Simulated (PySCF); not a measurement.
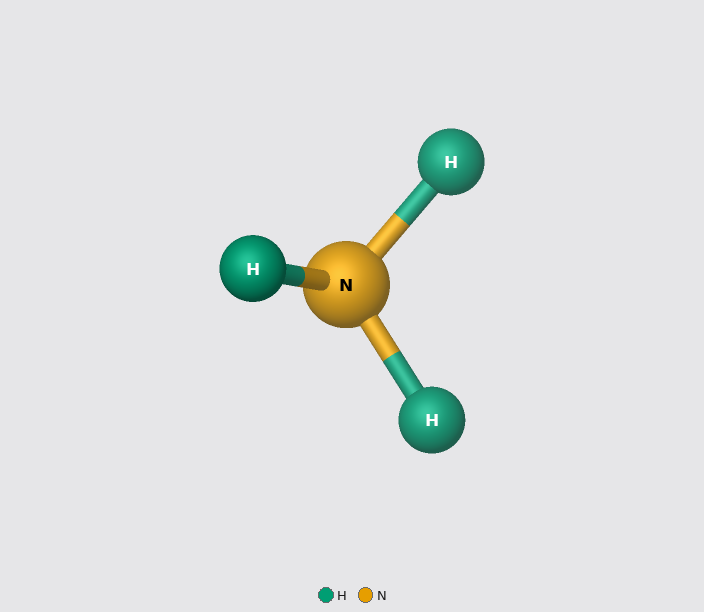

The geometry was computed by an optimisation with PBE0-D4/def2-TZVP. No frequency run is at hand to confirm it as a minimum. Level of theory: CCSD(T)/CBS estimate, frozen core: MP2 correlation extrapolated from def2-TZVPP and def2-QZVPP, CCSD(T) minus MP2 from the smaller set (PySCF 2.14.0).

Predict the main results.

The species is NH₃.
- T1 diagnostic: 0.006
